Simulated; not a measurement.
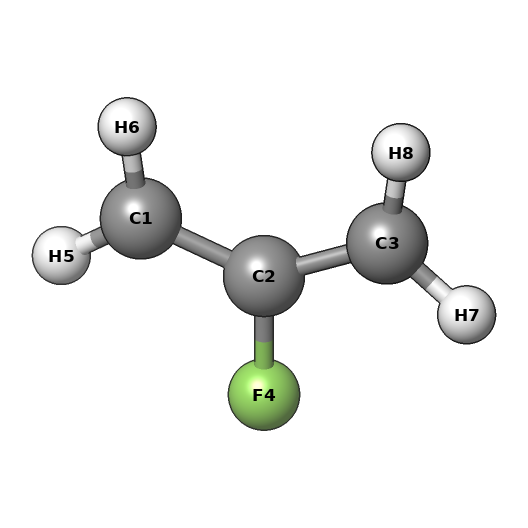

The atoms are numbered. The species has charge −1 and is a spin singlet. The computed structure is the end point of a PBE0-D4/def2-TZVPD optimisation. No frequency run is at hand to confirm it as a minimum.

Which atoms are bonded, and how long are the bonds?

```json
{"bond": "C1–C2", "length (Å)": "1.378", "order": "delocalised"}
{"bond": "C1–H5", "length (Å)": "1.082", "order": "single"}
{"bond": "C1–H6", "length (Å)": "1.083", "order": "single"}
{"bond": "C2–C3", "length (Å)": "1.378", "order": "delocalised"}
{"bond": "C2–F4", "length (Å)": "1.394", "order": "single"}
{"bond": "C3–H7", "length (Å)": "1.082", "order": "single"}
{"bond": "C3–H8", "length (Å)": "1.083", "order": "single"}
```

Cost: the PBE0-D4/def2-TZVPD relaxation behind this (8 atoms in its input) took 49 s on 2 threads of Arm Neoverse V2. The host was shared, and the program was a development build.
